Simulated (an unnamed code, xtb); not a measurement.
## Ligand exchange: CH4O + NaI → HOI + CH3Na

Species: CH4O `CO`, singlet; NaI (Sodium Iodide), singlet; HOI (hypoiodous acid) `OI`, singlet; CH3Na `[CH3][Na]`, singlet. The partners trade CH3 for I: O–CH3 and Na–I bonds give way to O–I and Na–CH3.

Shapes, held fixed at every level: PBE0-D4/def2-TZVP. Programs: unnamed code, xtb 6.7.1. The zero-point and thermal change to 298 K, harmonic and unscaled (PBE0-D4/def2-TZVP), is -15.9 kJ/mol.

| level | kind | ΔH(298 K) (kJ/mol) | less CCSD(T)/def2-TZVPP | core time (sum over the molecules) |
| --- | --- | --- | --- | --- |
| GFN2-xTB | semi-empirical | +381.7 | +38.0 | – |
| PBE-D4/def2-TZVPP | GGA | +311.1 | -32.6 | 8.1 s |
| r2SCAN-D4/def2-TZVPP | meta-GGA | +347.1 | +3.4 | 15 s |
| B3LYP-D4/def2-TZVPP | global hybrid | +328.4 | -15.3 | 9.6 s |
| wB97M-V/def2-TZVPP | range-separated hybrid | +342.0 | -1.7 | 28 s |
| B2PLYP/def2-TZVPP | double hybrid | +338.5 | -5.2 | 13 s |
| MP2/def2-TZVPP | perturbation theory | +352.3 | +8.6 | – |
| CCSD(T)/def2-TZVPP | coupled cluster or CI | +343.7 | 0.0 | 31 s |

The highest level, CCSD(T)/def2-TZVPP, gives ΔH(298 K) = +343.7 kJ/mol; the levels span +311.1 to +381.7. The column of differences is taken from that level and isn't an error. No measured value is set beside it here. For atoms past krypton def2 sets carry core potentials with scalar relativity. Outer-core shells of I, Na are correlated in most correlated rows, in sets that cover them unevenly. Core time is wall time times threads, on shared x86 and Arm servers, and rough.

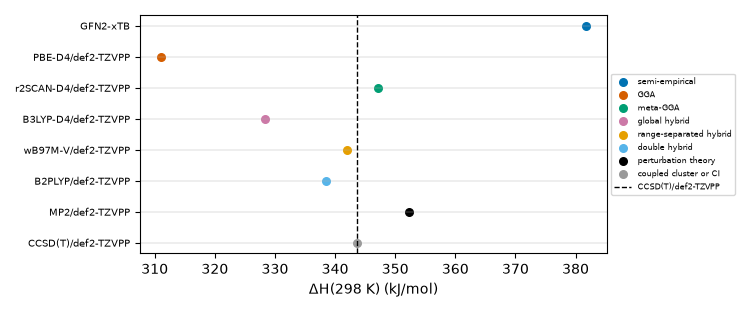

The values of the table, level by level.

Run times: PBE0-D4/def2-TZVP vibrational analysis in the unnamed code (4 runs, 2 to 6 atoms), 5 to 29 s each on 2 to 4 threads. Each time covers all that its run computed. Some hosts were shared with other jobs. The unnamed code was a development build.
